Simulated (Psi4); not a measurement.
# C4H6O (trans-Crotonaldehyde), step by step

Wanted: a structure relaxation (singlet C4H6O, MP2/6-31G**), then a single-point energy (doublet C4H6O+, UMP2/6-31G**), then a structure relaxation (doublet C4H6O+, UMP2/6-31G**), then a single-point energy (singlet C4H6O, MP2/6-31G**) of C4H6O. 

Program for the calculation: Psi4 1.11.

## (1) The molecule

The species is C4H6O (11 atoms), meant as a singlet with charge 0. SMILES: `C/C=C/C=O`. The coordinates come from a PBE0-D4/def2-TZVP relaxation. This is one conformer, not always the lowest. The run starts from this shape.

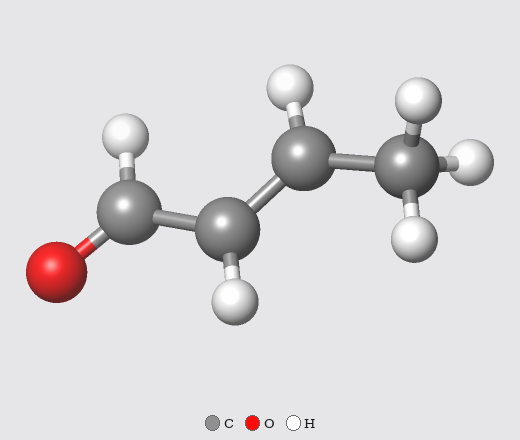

Viewed from a chosen angle; carbon grey, oxygen red, hydrogen white.

## (2) A structure relaxation at MP2/6-31G(d,p) (density fitting, density fitting for correlation, Cartesian functions) (run 1)

c4h6o.dat

```
memory 1600 mb

molecule {
  0 1
  C     -0.432600     0.400540     1.653910
  C     -0.156130    -0.285030     0.368750
  C      0.273040     0.298030    -0.751310
  C      0.508950    -0.492070    -1.956960
  O      0.895640    -0.044370    -3.007470
  H     -0.242970     1.472560     1.592200
  H     -1.473330     0.245560     1.955970
  H      0.185400    -0.019180     2.454080
  H     -0.321000    -1.362490     0.346010
  H      0.461820     1.365990    -0.812910
  H      0.301180    -1.579560    -1.842250
  symmetry c1
}

set {
  basis       6-31G**
  reference   rhf
  freeze_core true
}

opt("mp2")
```

The run is started by

```sh
$ psi4 c4h6o.dat c4h6o.out -n 1
```

c4h6o.out:

```text
[...]
  Running in c1 symmetry.
[...]
  Nuclear repulsion =  153.846570291356727
[...]
  Multiplicity = 1
[...]
  Nalpha       = 19
  Nbeta        = 19
[...]
    Number of basis functions: 105
[...]
   @DF-RHF iter   1:  -229.68360510008233   -9.16514e-01   4.59439e-03 DIIS/ADIIS
[...]
   @DF-RHF iter  13:  -229.81068020014226   -8.52651e-14   5.98680e-11 DIIS
[...]
  @DF-RHF Final Energy:  -229.81068020014226
   => Energetics <=
    Nuclear Repulsion Energy =            152.8465798470913342
    One-Electron Energy =                -614.0754259860514139
    Two-Electron Energy =                 231.4181659388178218
    Total Energy =                       -229.8106802001422579
[...]
  -Total Gradient:
     Atom            X                  Y                   Z
    ------   -----------------  -----------------  -----------------
       1       -0.000008398723    -0.000001985235     0.000028290487
       2        0.000001572089    -0.000023615142    -0.000018819960
       3        0.000010332982     0.000029977767    -0.000027093259
       4       -0.000004248365     0.000000058754     0.000038019568
       5       -0.000002778070    -0.000019592846    -0.000009523549
       6        0.000001889769     0.000003002138    -0.000004475451
       7       -0.000002570835     0.000001377579    -0.000001386230
       8        0.000002847892     0.000000414350     0.000000472545
       9        0.000000393777     0.000004659955     0.000002346010
      10       -0.000003708460    -0.000014433382     0.000005473326
      11        0.000004667945     0.000020136062    -0.000013303490
[...]
```

The script printed:

```text
Optimizer: Optimization complete!
```

Run time: 27 s. Hardware: 1 thread of Intel Xeon Platinum 8259CL at 2.50GHz (Skylake/Cascade Lake), shared host; peak memory 0.34 GiB.

Steps, from the record of the run:

```tsv
step	energy from the first frame kept (eV)	largest force (eV/Å)
0	0.0000	1.8276
1	-0.0262	0.3997
2	-0.0275	0.0659
3	-0.0274	0.0679
4	-0.0274	0.0597
5	-0.0275	0.0021
```

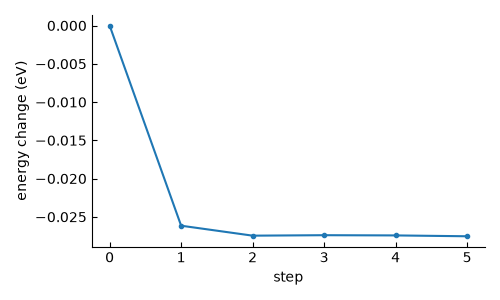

Energy along the run.

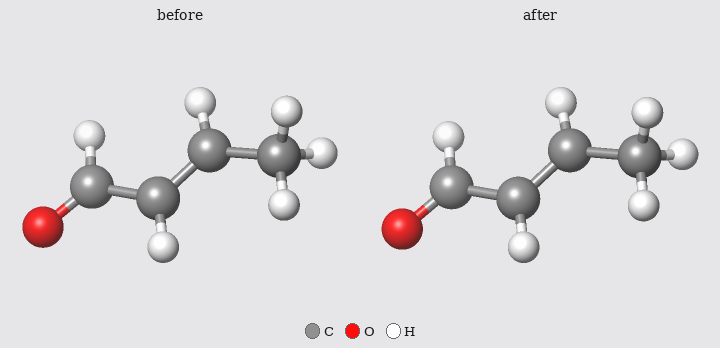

Before and after, at one scale.

After the run. Bond lengths: C1–C2 1.493 Å, C2–C3 1.344 Å, C3–C4 1.467 Å, C4–O5 1.228 Å, C1–H6 1.088 Å, C1–H7 1.091 Å, C1–H8 1.091 Å, C2–H9 1.087 Å, C3–H10 1.083 Å, C4–H11 1.107 Å. Some angles: C1–C2–C3 125.2°, C2–C3–C4 120.7°, C3–C4–O5 124.2°, C1–C2–H9 116.7°, C3–C2–H9 118.1°, C2–C1–H6 111.3°, C2–C1–H7 110.7°, C2–C1–H8 110.7°, C2–C3–H10 122.0°, C4–C3–H10 117.3°.

## (3) The doublet cation: the energy at UMP2/6-31G(d,p) (density fitting, density fitting for correlation, Cartesian functions) (run 2)

calc.in

```
memory 1.6 GB

molecule {
  1 2
  C     -0.82509978     0.75918802     3.15182318
  C     -0.30527770    -0.56670619     0.71589818
  C      0.51213846     0.55012195    -1.41391387
  C      0.96352978    -0.93960773    -3.70899192
  O      1.70832376    -0.04799904    -5.71675412
  H     -0.45676003     2.77616830     2.99653872
  H     -2.78854223     0.49327521     3.72007894
  H      0.34960878    -0.00728489     4.66222269
  H     -0.61931238    -2.59708652     0.68354606
  H      0.86429081     2.56432434    -1.51708158
  H      0.57922940    -2.98740189    -3.51673307
  units bohr
}

set {
  basis       6-31G**
  reference   uhf
  freeze_core true
}

e_tot, wfn = energy('mp2', return_wfn=True)
print_variables()
```

The run is started by

```sh
$ psi4 calc.in calc.out -n 1
```

calc.out:

```text
[...]
  Running in c1 symmetry.
[...]
  Nuclear repulsion =  152.846604053551971
[...]
  Multiplicity = 2
[...]
  Nalpha       = 19
  Nbeta        = 18
[...]
    Number of basis functions: 105
[...]
   @DF-UHF iter   1:  -229.34297911894708   -6.63831e-01   4.09502e-03 DIIS/ADIIS
[...]
   @DF-UHF iter  22:  -229.51203274103622   -6.48015e-12   6.61233e-09 DIIS
[...]
   @S^2 Observed:                7.923688501E-01
[...]
  @DF-UHF Final Energy:  -229.51203274103622
   => Energetics <=
    Nuclear Repulsion Energy =            152.8466040535519710
    One-Electron Energy =                -604.4982835297391830
    Two-Electron Energy =                 222.1396467351509898
    Total Energy =                       -229.5120327410362222
  UHF NO Occupations:
  HONO-2 :   17  A 1.9973571
  HONO-1 :   18  A 1.9859756
  HONO-0 :   19  A 1.0000000
  LUNO+0 :   20  A 0.0140244
  LUNO+1 :   21  A 0.0026429
[...]
 Multipole Moments:
 ------------------------------------------------------------------------------------
     Multipole            Electronic (a.u.)      Nuclear  (a.u.)        Total (a.u.)
 ------------------------------------------------------------------------------------
 L = 1.  Multiply by 2.5417464519 to convert [e a0] to [Debye]
 Dipole X            :          2.1128190           -2.2729164           -0.1600975
 Dipole Y            :         -1.0334210            0.2427585           -0.7906624
 Dipole Z            :         -7.5873898            7.7007482            0.1133584
 Magnitude           :                                                    0.8146339
[...]
```

Run time: 4.2 s. Hardware: 1 thread of Intel Xeon Platinum 8259CL at 2.50GHz (Skylake/Cascade Lake), shared host; peak memory 0.24 GiB.

## (4) The doublet cation: a structure relaxation at UMP2/6-31G(d,p) (density fitting, density fitting for correlation, Cartesian functions) (run 3)

c4h6o.dat

```
memory 1600 MB

molecule molecule1 {
  1 2
  C     -0.436624     0.401745     1.667873
  C     -0.161546    -0.299888     0.378837
  C      0.271012     0.291112    -0.748211
  C      0.509878    -0.497219    -1.962714
  O      0.904006    -0.025400    -3.025176
  H     -0.241707     1.469085     1.585700
  H     -1.475633     0.261030     1.968581
  H      0.185005    -0.003855     2.467142
  H     -0.327726    -1.374319     0.361717
  H      0.457363     1.356982    -0.802805
  H      0.306515    -1.580865    -1.860975
  symmetry c1
}

set basis 6-31G**
set reference uhf
set freeze_core true

e_tot, wfn = optimize('mp2', return_wfn=True)
print_variables()
```

The run is started by

```sh
$ psi4 -i c4h6o.dat -o c4h6o.out -n 1
```

c4h6o.out:

```text
[...]
  Running in c1 symmetry.
[...]
  Nuclear repulsion =  152.846604019848598
[...]
  Multiplicity = 2
[...]
  Nalpha       = 19
  Nbeta        = 18
[...]
    Number of basis functions: 105
[...]
   @DF-UHF iter   1:  -229.34297911912626   -6.63831e-01   4.09502e-03 DIIS/ADIIS
[...]
	Warning: cc_lambda option is changed to TRUE
	For this residual convergence, default PCG convergence is:     1.00e-07
[...]
	DF-SCS-MP2 Total Energy (a.u.)     :  -230.16345486393598
	DF-SOS-MP2 Total Energy (a.u.)     :  -230.16014152681311
[...]
	Warning: cc_lambda option is changed to TRUE
	For this residual convergence, default PCG convergence is:     1.00e-07
[...]
	Warning: cc_lambda option is changed to TRUE
	For this residual convergence, default PCG convergence is:     1.00e-07
[...]
	Warning: cc_lambda option is changed to TRUE
	For this residual convergence, default PCG convergence is:     1.00e-07
[...]
   @DF-UHF iter  21:  -229.51863427236287   -1.13687e-13   9.50704e-11 DIIS
[...]
   @S^2 Observed:                7.850250827E-01
[...]
  @DF-UHF Final Energy:  -229.51863427236287
   => Energetics <=
    Nuclear Repulsion Energy =            153.6391089659520048
    One-Electron Energy =                -606.1418228211446149
    Two-Electron Energy =                 222.9840795828297360
    Total Energy =                       -229.5186342723628741
  UHF NO Occupations:
  HONO-2 :   17  A 1.9982250
  HONO-1 :   18  A 1.9877112
  HONO-0 :   19  A 1.0000000
  LUNO+0 :   20  A 0.0122888
  LUNO+1 :   21  A 0.0017750
[...]
	DF-SCS-MP2 Total Energy (a.u.)     :  -230.16912074695190
	DF-SOS-MP2 Total Energy (a.u.)     :  -230.16583795911595
	DF-SCS(N)-MP2 Total Energy (a.u.)  :  -229.79883165875631
[...]
	DF-MP2 Total Energy (a.u.)         :  -230.17568632262376
[...]
```

Standard output:

```text
Optimizer: Optimization complete!
```

Wall time 88 s (1 thread of Intel Xeon Platinum 8259CL at 2.50GHz (Skylake/Cascade Lake), shared host); peak memory 0.73 GiB.

The path in brief:

```tsv
step	energy from the first frame kept (eV)	largest force (eV/Å)
0	0.0000	3.0265
1	-0.1255	1.5330
2	-0.1508	0.3491
3	-0.1524	0.0917
4	-0.1514	0.1865
5	-0.1525	0.0308
6	-0.1525	0.0034
```

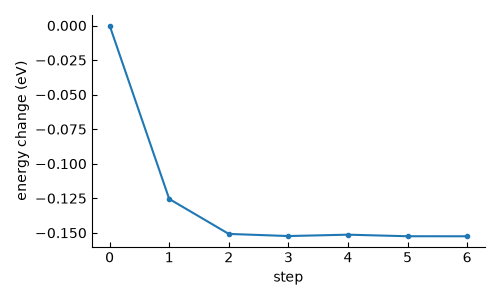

Energy along the run.

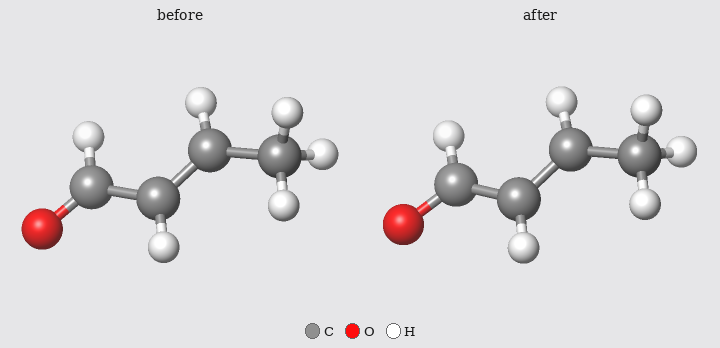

Before and after, at one scale.

After the run. Bond lengths: C1–C2 1.472 Å, C2–C3 1.364 Å, C3–C4 1.412 Å, C4–O5 1.257 Å, C1–H6 1.085 Å, C1–H7 1.093 Å, C1–H8 1.093 Å, C2–H9 1.088 Å, C3–H10 1.080 Å, C4–H11 1.099 Å. Some angles: C1–C2–C3 124.5°, C2–C3–C4 116.8°, C3–C4–O5 125.0°, C1–C2–H9 116.9°, C3–C2–H9 118.6°, C2–C1–H6 112.9°, C2–C1–H7 108.9°, C2–C1–H8 108.9°, C2–C3–H10 123.5°, C4–C3–H10 119.7°.

## (5) A single-point energy at MP2/6-31G(d,p) (density fitting, density fitting for correlation, Cartesian functions) (run 4)

calc.inp

```
memory 1.6 GB

molecule {
  C
  C 1 1.472384
  C 2 1.364459 1 124.5228
  C 3 1.411795 2 116.82663 1 179.99957
  O 4 1.257178 3 124.96358 2 179.99721
  H 1 1.085326 2 112.88943 3 -0.00111
  H 1 1.093013 6 109.98294 2 -121.8636
  H 1 1.093013 6 109.98306 7 -116.27249
  H 2 1.087554 3 118.55686 4 -0.00071
  H 3 1.080453 2 123.45427 9 179.99971
  H 4 1.098534 5 112.27669 3 179.99463
}

set globals {
  basis       6-31G**
  reference   rhf
  freeze_core true
}

e, wfn = energy("mp2", return_wfn=True)
```

The run is started by

```sh
$ psi4 -i calc.inp -o calc.out -n 1
```

calc.out:

```text
[...]
  Running in c1 symmetry.
[...]
  Nuclear repulsion =  153.639096179756592
[...]
  Multiplicity = 1
[...]
  Nalpha       = 19
  Nbeta        = 19
[...]
    Number of basis functions: 105
[...]
   @DF-RHF iter   1:  -229.65985455142140   -9.43947e-01   4.75422e-03 DIIS/ADIIS
[...]
   @DF-RHF iter  13:  -229.79973204289388   -3.58114e-12   6.47887e-09 DIIS
[...]
  @DF-RHF Final Energy:  -229.79973204289388
   => Energetics <=
    Nuclear Repulsion Energy =            153.6390961797565922
    One-Electron Energy =                -615.7022165126788877
    Two-Electron Energy =                 232.2633882900283879
    Total Energy =                       -229.7997320428938792
[...]
 Multipole Moments:
 ------------------------------------------------------------------------------------
     Multipole            Electronic (a.u.)      Nuclear  (a.u.)        Total (a.u.)
 ------------------------------------------------------------------------------------
 L = 1.  Multiply by 2.5417464519 to convert [e a0] to [Debye]
 Dipole X            :          0.0000302            0.0000034            0.0000336
 Dipole Y            :         -2.3469868            3.5235778            1.1765910
 Dipole Z            :          5.4882238           -7.0498345           -1.5616107
 Magnitude           :                                                    1.9552479
[...]
```

Run time: 3.6 s. Hardware: 1 thread of Intel Xeon Platinum 8259CL at 2.50GHz (Skylake/Cascade Lake), shared host; peak memory 0.23 GiB.

## (6) What came out

```
                                                                         quantity          value
                                      run 1, MP2/6-31G**: total energy at the end  -230.53117 Eh
                  run 1, MP2/6-31G**: correlation energy (5 core orbitals frozen)     -720.5 mEh
                                              doublet cation, run 2: total energy  -230.17008 Eh
doublet cation, run 2: HOMO energy (Hartree–Fock orbitals) (highest over α and β)      -16.33 eV
 doublet cation, run 2: LUMO energy (Hartree–Fock orbitals) (lowest over α and β)       -5.09 eV
               doublet cation, run 2: correlation energy (5 core orbitals frozen)     -658.0 mEh
                         doublet cation, run 2: ⟨S²⟩ of the reference determinant          0.792
                                   doublet cation, run 3: total energy at the end  -230.17569 Eh
doublet cation, run 3: HOMO energy (Hartree–Fock orbitals) (highest over α and β)      -16.40 eV
 doublet cation, run 3: LUMO energy (Hartree–Fock orbitals) (lowest over α and β)       -4.42 eV
               doublet cation, run 3: correlation energy (5 core orbitals frozen)     -657.1 mEh
                         doublet cation, run 3: ⟨S²⟩ of the reference determinant          0.785
                                                 run 4, MP2/6-31G**: total energy  -230.52411 Eh
                          run 4, MP2/6-31G**: HOMO energy (Hartree–Fock orbitals)      -10.03 eV
                          run 4, MP2/6-31G**: LUMO energy (Hartree–Fock orbitals)        2.47 eV
                        run 4, MP2/6-31G**: HOMO–LUMO gap (Hartree–Fock orbitals)       12.50 eV
                  run 4, MP2/6-31G**: correlation energy (5 core orbitals frozen)     -724.4 mEh
          adiabatic ionisation energy (to the doublet cation, no zero-point term)       9.673 eV
```

What this shows: The adiabatic ionisation energy (to the doublet cation, no zero-point term) is 9.67 eV (223 kcal/mol). The optimisation (run 1, MP2/6-31G**) took 6 steps and changed the energy by -0.028 eV. The optimisation (doublet cation, run 3) took 7 steps and changed the energy by -0.153 eV.
